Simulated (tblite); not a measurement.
# Geometry relaxation of C₃H₆O₂S₂Si (part 1 of 2)

- system: C₃H₆O₂S₂Si, SMILES O=CO[SiH]1SCCS1
- method: GFN2-xTB geometry optimisation, gas phase (tblite 0.8.0)

It belongs to a series of runs on one base structure; here: H on Si replaced by OCHO.

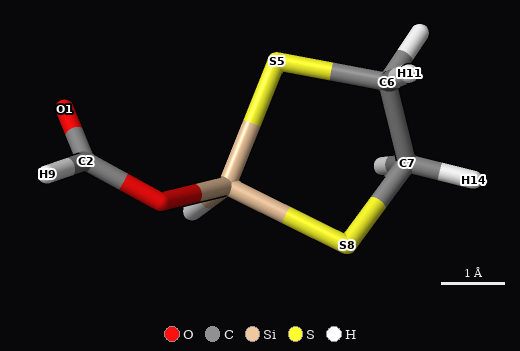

**Figure 1.** The input geometry (stick view, seen at a tilt; atoms are numbered from 1 in the order of the input). Bond lengths as drawn: C–C 1.49 Å, C–H 1.09 to 1.12 Å, C–O 1.27 to 1.37 Å, C–S 1.81 to 1.85 Å, H–Si 1.47 Å, O–Si 1.73 Å and S–Si 2.15 to 2.17 Å.

### The input
```
{"job": {"kind": "relax", "xc": "GFN2-xTB", "basis": "xTB"}, "charge": 0, "multiplicity": 1}
O      3.376400    -0.512500    -0.385500
C      3.280800    -0.129200     0.820900
O      2.122300     0.446900     1.265100
Si     0.770600     0.695500     0.221600
S     -0.115800    -1.131800    -0.495300
C     -1.786100    -0.995600     0.190400
C     -2.186000     0.439800     0.230900
S     -0.992500     1.332300     1.321800
H      4.092000    -0.254200     1.534700
H      1.037100     1.632500    -0.882900
H     -1.901600    -1.562000     1.128300
H     -2.467700    -1.487600    -0.556800
H     -2.039100     0.925700    -0.756100
H     -3.191200     0.599600     0.620900
```

The first line tells a small driver script what to run in tblite; the rest is the geometry in Å.

Run on 1 CPU thread, shared host.

Command:
```bash
OMP_NUM_THREADS=1 python <driver script> task.json out
```

### What the program printed
```
step      E/eV     max force
  0    -704.99181    5.151
  1    -705.16851    6.053
  2    -705.36236    1.011
  3    -705.40686    0.730
  4    -705.50783    1.068
  5    -705.53563    0.770
  6    -705.56972    0.320
  7    -705.57855    0.321
  8    -705.59409    0.373
  9    -705.59984    0.233
 10    -705.60429    0.166
 11    -705.60799    0.205
 12    -705.61348    0.209
 13    -705.61839    0.183
 14    -705.62180    0.129
 15    -705.62386    0.102
 16    -705.62525    0.097
 17    -705.62648    0.101
 18    -705.62789    0.105
 19    -705.62944    0.109
 20    -705.63114    0.121
 21    -705.63275    0.113
 22    -705.63394    0.116
 23    -705.63464    0.081
 24    -705.63503    0.045
 25    -705.63532    0.040
 26    -705.63560    0.046
 27    -705.63586    0.049
 28    -705.63614    0.056
 29    -705.63653    0.056
 30    -705.63709    0.073
 31    -705.63781    0.103
 32    -705.63861    0.104
 33    -705.63947    0.089
 34    -705.64041    0.084
 35    -705.64152    0.078
 36    -705.64275    0.089
 37    -705.64380    0.071
 38    -705.64456    0.074
 39    -705.64513    0.064
 40    -705.64547    0.135
 41    -705.64584    0.059
 42    -705.64619    0.052
 43    -705.64692    0.064
 44    -705.64724    0.052
 45    -705.64786    0.059
 46    -705.64821    0.066
 47    -705.64856    0.062
 48    -705.64894    0.054
 49    -705.64924    0.040
 50    -705.64953    0.053
 51    -705.64973    0.055
 52    -705.65023    0.077
 53    -705.65065    0.060
 54    -705.65102    0.045
 55    -705.65124    0.052
 56    -705.65134    0.080
 57    -705.65153    0.029
 58    -705.65165    0.032
 59    -705.65174    0.021
 60    -705.65178    0.025
 61    -705.65185    0.048
 62    -705.65192    0.055
 63    -705.65199    0.038
 64    -705.65204    0.019
 65    -705.65207    0.016
 66    -705.65212    0.020
 67    -705.65219    0.025
 68    -705.65230    0.041
 69    -705.65247    0.067
 70    -705.65268    0.081
 71    -705.65289    0.075
 72    -705.65305    0.023
 73    -705.65297    0.186
 74    -705.65319    0.018
 75    -705.65324    0.016
 76    -705.65343    0.033
 77    -705.65348    0.020
 78    -705.65356    0.015
 79    -705.65360    0.015
 80    -705.65365    0.015
 81    -705.65369    0.046
 82    -705.65374    0.015
 83    -705.65377    0.011
 84    -705.65378    0.027
 85    -705.65379    0.028
 86    -705.65380    0.027
 87    -705.65381    0.020
 88    -705.65382    0.010
 89    -705.65383    0.007
```

### Trajectory as extended XYZ (Å, eV, eV/Å), 34 of the 90 frames kept, from step=0 to step=89
```
14
Properties=species:S:1:pos:R:3:forces:R:3 step=0 energy=-704.99181
O     3.3764   -0.5125   -0.3855   -0.2340   1.5610   4.7780
C     3.2808   -0.1292    0.8209   -1.8700  -0.7140  -4.7460
O     2.1223    0.4469    1.2651    1.0390  -0.5600  -1.0460
Si    0.7706    0.6955    0.2216    0.0580  -0.3950   0.5270
S    -0.1158   -1.1318   -0.4953    0.7000  -0.4030  -0.1860
C    -1.7861   -0.9956    0.1904   -1.1660  -0.8580  -0.8880
C    -2.1860    0.4398    0.2309    0.7040   0.9230   0.0580
S    -0.9925    1.3323    1.3218    0.3010   0.2540   0.1550
H     4.0920   -0.2542    1.5347   -0.3100   0.1800   0.2180
H     1.0371    1.6325   -0.8829    0.1370  -0.2800   0.4060
H    -1.9016   -1.5620    1.1283    0.2900   0.5020  -0.1810
H    -2.4677   -1.4876   -0.5568    0.6300   0.1330   0.4870
H    -2.0391    0.9257   -0.7561   -0.4530  -0.3960   0.4440
H    -3.1912    0.5996    0.6209    0.1750   0.0530  -0.0250
14
Properties=species:S:1:pos:R:3:forces:R:3 step=3 energy=-705.40686
O     3.3772   -0.4981   -0.3467   -0.0050   0.1550   0.3160
C     3.2439   -0.1280    0.7841   -0.1180  -0.1310  -0.5910
O     2.1331    0.4385    1.2342   -0.2880   0.0890  -0.2610
Si    0.7721    0.6812    0.2400   -0.0930  -0.3100   0.1600
S    -0.0959   -1.1468   -0.4997    0.2200  -0.2890   0.0140
C    -1.8076   -1.0066    0.1707    0.1300   0.1480  -0.1510
C    -2.1661    0.4582    0.2383    0.2520   0.0620   0.1550
S    -0.9807    1.3406    1.3273    0.2560   0.1300   0.1260
H     4.0647   -0.2441    1.5331   -0.6840   0.2540  -0.0080
H     1.0421    1.6209   -0.8663    0.1020  -0.2940   0.4130
H    -1.8918   -1.5447    1.1217    0.1910   0.3170  -0.1170
H    -2.4565   -1.4904   -0.5518   -0.0060  -0.1780  -0.1510
H    -2.0538    0.9162   -0.7469   -0.2350  -0.0560   0.0580
H    -3.1812    0.6027    0.6199    0.2780   0.1020   0.0400
14
Properties=species:S:1:pos:R:3:forces:R:3 step=5 energy=-705.53563
O     3.3819   -0.4935   -0.3521    0.0510  -0.2130  -0.7380
C     3.2157   -0.1255    0.7590   -0.2680   0.2430   0.1910
O     2.1067    0.4447    1.1986   -0.0550  -0.0170   0.2720
Si    0.7591    0.6438    0.2606   -0.3560  -0.1350  -0.3070
S    -0.0677   -1.1827   -0.4990   -0.1350  -0.1340   0.1130
C    -1.7992   -0.9955    0.1479    0.3230  -0.0860  -0.0750
C    -2.1338    0.4700    0.2553   -0.0160  -0.0200  -0.2320
S    -0.9505    1.3560    1.3419   -0.0030  -0.0870   0.0020
H     3.9829   -0.2133    1.5335   -0.0510   0.0980   0.3580
H     1.0545    1.5859   -0.8177    0.0450  -0.1150   0.1150
H    -1.8679   -1.5060    1.1077    0.1220   0.0430   0.0240
H    -2.4521   -1.5084   -0.5651    0.1440   0.1550   0.0540
H    -2.0822    0.9093   -0.7386    0.0680   0.2170  -0.0430
H    -3.1481    0.6147    0.6258    0.1300   0.0500   0.2670
14
Properties=species:S:1:pos:R:3:forces:R:3 step=8 energy=-705.59409
O     3.3725   -0.4901   -0.3783   -0.1340   0.1850   0.2950
C     3.1883   -0.1132    0.7373   -0.0380  -0.0410   0.0320
O     2.0772    0.4381    1.1946   -0.1020  -0.1350  -0.0870
Si    0.7256    0.6058    0.2465    0.1370  -0.0080  -0.0210
S    -0.0632   -1.2270   -0.4915    0.1060  -0.1080  -0.0610
C    -1.7678   -0.9928    0.1351   -0.1070   0.0940   0.0830
C    -2.1175    0.4738    0.2409    0.0230   0.0630   0.0260
S    -0.9421    1.3482    1.3454   -0.0100  -0.1000  -0.0590
H     3.9248   -0.1850    1.5591   -0.0210   0.0150  -0.1380
H     1.0676    1.5599   -0.7902   -0.0120   0.0160  -0.1460
H    -1.8389   -1.4824    1.1044    0.0340  -0.0180   0.0520
H    -2.4299   -1.4976   -0.5661    0.0000   0.0050  -0.0350
H    -2.0855    0.9389   -0.7432    0.0550   0.1090   0.0120
H    -3.1118    0.6230    0.6638    0.0720  -0.0770   0.0470
14
Properties=species:S:1:pos:R:3:forces:R:3 step=11 energy=-705.60799
O     3.3566   -0.4743   -0.3708    0.0120   0.0250  -0.0990
C     3.1753   -0.1098    0.7454   -0.1030   0.0120   0.0840
O     2.0569    0.4218    1.1952   -0.0790  -0.0100   0.1790
Si    0.7268    0.5952    0.2327   -0.0240  -0.0040  -0.1240
S    -0.0569   -1.2478   -0.4935   -0.0090   0.0500   0.0130
C    -1.7655   -0.9870    0.1388    0.0340  -0.0430  -0.0770
C    -2.1125    0.4797    0.2352    0.0600  -0.0060   0.0590
S    -0.9402    1.3338    1.3400    0.1960   0.0360   0.0460
H     3.9144   -0.1771    1.5569    0.0560   0.0110   0.0180
H     1.0691    1.5560   -0.8032   -0.0270  -0.0460  -0.0860
H    -1.8282   -1.4796    1.1099   -0.0170   0.0640  -0.0310
H    -2.4223   -1.4901   -0.5672   -0.0560  -0.0420  -0.0090
H    -2.0773    0.9621   -0.7434   -0.0280  -0.0250   0.0830
H    -3.0967    0.6167    0.6818   -0.0170  -0.0210  -0.0560
14
Properties=species:S:1:pos:R:3:forces:R:3 step=13 energy=-705.61839
O     3.3419   -0.4533   -0.3642   -0.0500   0.0070  -0.1360
C     3.1537   -0.1081    0.7580    0.0220   0.0680   0.0140
O     2.0302    0.4050    1.2110    0.0080  -0.0030   0.1190
Si    0.7292    0.5858    0.2097   -0.0170  -0.0090  -0.0110
S    -0.0493   -1.2617   -0.4957   -0.1500   0.0400  -0.0040
C    -1.7636   -0.9841    0.1350    0.1290  -0.0890  -0.0940
C    -2.1007    0.4855    0.2393    0.0220  -0.1000   0.0200
S    -0.9169    1.3249    1.3398    0.1150   0.0650   0.0580
H     3.9095   -0.1688    1.5529   -0.0030   0.0010   0.1160
H     1.0673    1.5474   -0.8251    0.0140  -0.0510  -0.0820
H    -1.8209   -1.4700    1.1115   -0.0370   0.0530  -0.0970
H    -2.4230   -1.4899   -0.5704   -0.0090   0.0180   0.0620
H    -2.0739    0.9787   -0.7336   -0.0220  -0.0460   0.0630
H    -3.0844    0.6080    0.6899   -0.0230   0.0460  -0.0280
14
Properties=species:S:1:pos:R:3:forces:R:3 step=16 energy=-705.62525
O     3.3263   -0.4359   -0.3648   -0.0480   0.0660   0.0340
C     3.1433   -0.1020    0.7638    0.0370   0.0240  -0.0160
O     2.0156    0.3938    1.2266    0.0390   0.0100  -0.0290
Si    0.7321    0.5790    0.1973    0.0400  -0.0110   0.0480
S    -0.0540   -1.2681   -0.5006    0.0180   0.0060  -0.0860
C    -1.7547   -0.9863    0.1267   -0.0450   0.0360   0.0370
C    -2.0908    0.4825    0.2453    0.0000   0.0210   0.0180
S    -0.8949    1.3241    1.3433   -0.0550  -0.0160  -0.0260
H     3.9029   -0.1633    1.5588   -0.0420  -0.0070   0.0230
H     1.0683    1.5352   -0.8456    0.0320  -0.0850  -0.0340
H    -1.8194   -1.4610    1.1047   -0.0110  -0.0600   0.0020
H    -2.4253   -1.4891   -0.5683   -0.0180   0.0170   0.0060
H    -2.0735    0.9839   -0.7217    0.0260  -0.0200   0.0010
H    -3.0768    0.6066    0.6925    0.0270   0.0190   0.0250
14
Properties=species:S:1:pos:R:3:forces:R:3 step=19 energy=-705.62944
O     3.3101   -0.4149   -0.3659    0.1030   0.0350  -0.0060
C     3.1421   -0.0923    0.7676   -0.0730  -0.0180   0.0250
O     2.0128    0.3902    1.2358   -0.0360   0.0790   0.0440
Si    0.7386    0.5726    0.1961   -0.0470  -0.0210  -0.0260
S    -0.0582   -1.2687   -0.5178    0.0120   0.0530  -0.0140
C    -1.7537   -0.9850    0.1262   -0.0360  -0.0190   0.0170
C    -2.0854    0.4824    0.2507   -0.0130   0.0330  -0.0090
S    -0.8885    1.3217    1.3421    0.0340   0.0000   0.0020
H     3.8941   -0.1619    1.5685    0.0300  -0.0180  -0.0530
H     1.0749    1.5115   -0.8655    0.0290  -0.0910   0.0290
H    -1.8205   -1.4663    1.1000    0.0320  -0.0570   0.0380
H    -2.4298   -1.4839   -0.5648   -0.0350   0.0120  -0.0370
H    -2.0682    0.9841   -0.7147    0.0140   0.0030  -0.0470
H    -3.0689    0.6101    0.6996   -0.0120   0.0110   0.0380
14
Properties=species:S:1:pos:R:3:forces:R:3 step=22 energy=-705.63394
O     3.3045   -0.3836   -0.3646    0.0510   0.0200   0.0250
C     3.1324   -0.0827    0.7749    0.0050   0.0280   0.0130
O     2.0049    0.3960    1.2496   -0.0250   0.0000  -0.0150
Si    0.7409    0.5624    0.1936   -0.0340   0.0020   0.0020
S    -0.0637   -1.2634   -0.5400   -0.1030  -0.0250   0.0470
C    -1.7578   -0.9855    0.1279    0.0250  -0.0270  -0.0280
C    -2.0810    0.4854    0.2562   -0.0140  -0.0450  -0.0110
S    -0.8769    1.3194    1.3411    0.0180   0.0190   0.0190
H     3.8869   -0.1632    1.5715    0.0320  -0.0250  -0.0250
H     1.0878    1.4708   -0.8853    0.0390  -0.0020   0.0000
H    -1.8168   -1.4801    1.0982    0.0390   0.0170  -0.0350
H    -2.4400   -1.4760   -0.5655   -0.0020   0.0230   0.0030
H    -2.0608    0.9836   -0.7123   -0.0210  -0.0070   0.0040
H    -3.0610    0.6165    0.7125   -0.0100   0.0220   0.0020
14
Properties=species:S:1:pos:R:3:forces:R:3 step=24 energy=-705.63503
O     3.3090   -0.3776   -0.3631    0.0080   0.0250   0.0170
C     3.1315   -0.0798    0.7765    0.0370   0.0240  -0.0020
O     2.0035    0.3990    1.2505    0.0030  -0.0360  -0.0270
Si    0.7388    0.5611    0.1944    0.0000  -0.0030  -0.0070
S    -0.0702   -1.2623   -0.5415   -0.0130  -0.0420   0.0110
C    -1.7585   -0.9870    0.1273   -0.0220   0.0200  -0.0020
C    -2.0819    0.4839    0.2566   -0.0020   0.0030   0.0160
S    -0.8752    1.3206    1.3419   -0.0340  -0.0020  -0.0070
H     3.8882   -0.1658    1.5700    0.0110  -0.0080   0.0150
H     1.0929    1.4627   -0.8870    0.0290   0.0120  -0.0110
H    -1.8140   -1.4831    1.0964    0.0150   0.0110  -0.0160
H    -2.4428   -1.4735   -0.5661   -0.0140   0.0020   0.0010
H    -2.0609    0.9817   -0.7127   -0.0220  -0.0110   0.0230
H    -3.0611    0.6195    0.7145    0.0040   0.0050  -0.0090
14
Properties=species:S:1:pos:R:3:forces:R:3 step=27 energy=-705.63586
O     3.3126   -0.3673   -0.3617    0.0360   0.0230  -0.0250
C     3.1334   -0.0743    0.7787    0.0050  -0.0190  -0.0070
O     2.0008    0.3956    1.2502    0.0060  -0.0210   0.0080
Si    0.7374    0.5581    0.1919    0.0120  -0.0130  -0.0170
S    -0.0755   -1.2673   -0.5424    0.0390   0.0080  -0.0030
C    -1.7612   -0.9862    0.1262   -0.0110  -0.0040   0.0050
C    -2.0821    0.4839    0.2589   -0.0140   0.0150  -0.0010
S    -0.8756    1.3205    1.3415    0.0140  -0.0050  -0.0130
H     3.8895   -0.1674    1.5720   -0.0060   0.0180   0.0240
H     1.1007    1.4557   -0.8915    0.0050  -0.0030   0.0100
H    -1.8100   -1.4838    1.0935   -0.0230  -0.0040   0.0200
H    -2.4472   -1.4708   -0.5663   -0.0250  -0.0030   0.0020
H    -2.0634    0.9807   -0.7098   -0.0150   0.0120  -0.0100
H    -3.0601    0.6221    0.7166   -0.0240  -0.0060   0.0080
14
Properties=species:S:1:pos:R:3:forces:R:3 step=30 energy=-705.63709
O     3.3275   -0.3456   -0.3632    0.0490   0.0220   0.0150
C     3.1387   -0.0696    0.7804   -0.0040  -0.0180  -0.0160
O     1.9985    0.3844    1.2494    0.0010  -0.0240   0.0010
Si    0.7385    0.5511    0.1856    0.0200   0.0050   0.0290
S    -0.0774   -1.2739   -0.5436   -0.0660   0.0310   0.0050
C    -1.7681   -0.9852    0.1256    0.0410  -0.0270  -0.0030
C    -2.0859    0.4862    0.2621   -0.0150  -0.0400  -0.0370
S    -0.8735    1.3195    1.3374    0.0540   0.0020  -0.0170
H     3.8900   -0.1663    1.5796   -0.0270   0.0180  -0.0130
H     1.1146    1.4450   -0.8962   -0.0140   0.0000   0.0090
H    -1.8091   -1.4853    1.0926   -0.0510   0.0090  -0.0010
H    -2.4593   -1.4671   -0.5657    0.0240   0.0080   0.0300
H    -2.0714    0.9813   -0.7073   -0.0100   0.0250  -0.0200
H    -3.0637    0.6250    0.7213   -0.0020  -0.0110   0.0160
14
Properties=species:S:1:pos:R:3:forces:R:3 step=32 energy=-705.63861
O     3.3537   -0.3185   -0.3655    0.0280   0.0180   0.0670
C     3.1472   -0.0663    0.7807    0.0130   0.0130  -0.0210
O     1.9979    0.3677    1.2472   -0.0040  -0.0380  -0.0200
Si    0.7420    0.5437    0.1807    0.0050   0.0080   0.0330
S    -0.0836   -1.2785   -0.5437   -0.1010   0.0190  -0.0160
C    -1.7746   -0.9860    0.1254    0.0110   0.0120   0.0110
C    -2.0933    0.4864    0.2627    0.0270  -0.0220  -0.0190
S    -0.8684    1.3186    1.3299   -0.0020   0.0050  -0.0230
H     3.8896   -0.1633    1.5886   -0.0150  -0.0010  -0.0300
H     1.1302    1.4345   -0.8988   -0.0250   0.0020   0.0000
H    -1.8144   -1.4864    1.0926   -0.0530   0.0190  -0.0080
H    -2.4731   -1.4630   -0.5623    0.0580  -0.0140   0.0190
H    -2.0836    0.9835   -0.7068   -0.0060   0.0020   0.0020
H    -3.0702    0.6272    0.7272    0.0650  -0.0230   0.0040
14
Properties=species:S:1:pos:R:3:forces:R:3 step=35 energy=-705.64152
O     3.4016   -0.2654   -0.3643   -0.0030   0.0130   0.0240
C     3.1614   -0.0562    0.7833    0.0180   0.0160   0.0020
O     1.9932    0.3313    1.2434   -0.0030  -0.0300  -0.0280
Si    0.7478    0.5289    0.1728   -0.0520  -0.0280  -0.0380
S    -0.1071   -1.2840   -0.5502    0.0370  -0.0010  -0.0600
C    -1.7855   -0.9853    0.1268   -0.0530   0.0280   0.0180
C    -2.0997    0.4862    0.2622    0.0440   0.0580   0.0290
S    -0.8581    1.3177    1.3140   -0.0570   0.0390   0.0170
H     3.8868   -0.1576    1.6026    0.0520  -0.0170   0.0300
H     1.1536    1.4120   -0.9067   -0.0390  -0.0070   0.0060
H    -1.8314   -1.4857    1.0928   -0.0190   0.0180   0.0350
H    -2.4895   -1.4581   -0.5548    0.0090  -0.0500  -0.0460
H    -2.1044    0.9886   -0.7048    0.0110  -0.0350  -0.0030
H    -3.0694    0.6271    0.7408    0.0560  -0.0060   0.0140
14
Properties=species:S:1:pos:R:3:forces:R:3 step=38 energy=-705.64456
O     3.4569   -0.1948   -0.3582   -0.0090   0.0280   0.0360
C     3.1786   -0.0399    0.7894    0.0110  -0.0360  -0.0050
O     1.9845    0.2828    1.2346    0.0130  -0.0100  -0.0340
Si    0.7474    0.5054    0.1586   -0.0180  -0.0070   0.0000
S    -0.1335   -1.2930   -0.5678    0.0230  -0.0120  -0.0200
C    -1.8036   -0.9821    0.1289    0.0270  -0.0350  -0.0230
C    -2.1009    0.4921    0.2658   -0.0360  -0.0220  -0.0060
S    -0.8491    1.3223    1.2980    0.0330   0.0280   0.0160
H     3.8878   -0.1525    1.6228    0.0200   0.0030   0.0230
H     1.1774    1.3788   -0.9185   -0.0600   0.0000  -0.0010
H    -1.8517   -1.4816    1.0961    0.0230   0.0220   0.0110
H    -2.5081   -1.4570   -0.5520   -0.0170   0.0070  -0.0140
H    -2.1269    0.9906   -0.7020    0.0310  -0.0140  -0.0220
H    -3.0594    0.6285    0.7621   -0.0410   0.0490   0.0380
14
Properties=species:S:1:pos:R:3:forces:R:3 step=40 energy=-705.64547
O     3.4811   -0.1614   -0.3547   -0.0120   0.0240   0.1320
C     3.1872   -0.0348    0.7936   -0.0030  -0.0190  -0.0800
O     1.9812    0.2606    1.2288    0.0460  -0.0190  -0.0290
Si    0.7461    0.4944    0.1516    0.0260   0.0060   0.0310
S    -0.1424   -1.2985   -0.5768   -0.0340  -0.0070   0.0100
C    -1.8106   -0.9828    0.1282    0.0220  -0.0020  -0.0110
C    -2.1043    0.4937    0.2677   -0.0220  -0.0310  -0.0060
S    -0.8432    1.3260    1.2920    0.0110  -0.0240  -0.0290
H     3.8906   -0.1503    1.6338   -0.0280   0.0030  -0.0160
H     1.1841    1.3640   -0.9244   -0.0620   0.0060  -0.0090
H    -1.8581   -1.4785    1.0983    0.0360   0.0070  -0.0270
H    -2.5189   -1.4560   -0.5521    0.0070   0.0260   0.0240
H    -2.1347    0.9900   -0.7018    0.0210  -0.0110   0.0100
H    -3.0587    0.6330    0.7739   -0.0070   0.0390   0.0000
14
Properties=species:S:1:pos:R:3:forces:R:3 step=43 energy=-705.64692
O     3.5032   -0.1346   -0.3490   -0.0090   0.0090   0.0630
C     3.1936   -0.0321    0.7967    0.0070   0.0120  -0.0450
O     1.9799    0.2407    1.2243    0.0320  -0.0110  -0.0170
Si    0.7480    0.4853    0.1488   -0.0110  -0.0260  -0.0280
S    -0.1530   -1.3027   -0.5836    0.0270   0.0150   0.0010
C    -1.8139   -0.9827    0.1272   -0.0270   0.0220   0.0180
C    -2.1081    0.4925    0.2685    0.0290   0.0420   0.0110
S    -0.8379    1.3255    1.2835   -0.0170  -0.0140   0.0140
H     3.8894   -0.1482    1.6420   -0.0120  -0.0130   0.0130
H     1.1781    1.3543   -0.9310   -0.0400   0.0000  -0.0040
H    -1.8588   -1.4753    1.0974    0.0310  -0.0300   0.0110
H    -2.5259   -1.4527   -0.5492   -0.0220  -0.0060   0.0020
H    -2.1376    0.9884   -0.7008   -0.0060  -0.0010  -0.0040
H    -3.0578    0.6413    0.7829    0.0180   0.0020  -0.0350
```

A run of the GFN2-xTB geometry optimisation behind this (14 atoms in its input) needed 0.95 s of wall time on one thread of Intel Xeon Platinum 8488C, with a peak memory of 0.18 GiB. The machine was shared, so the time is rough.
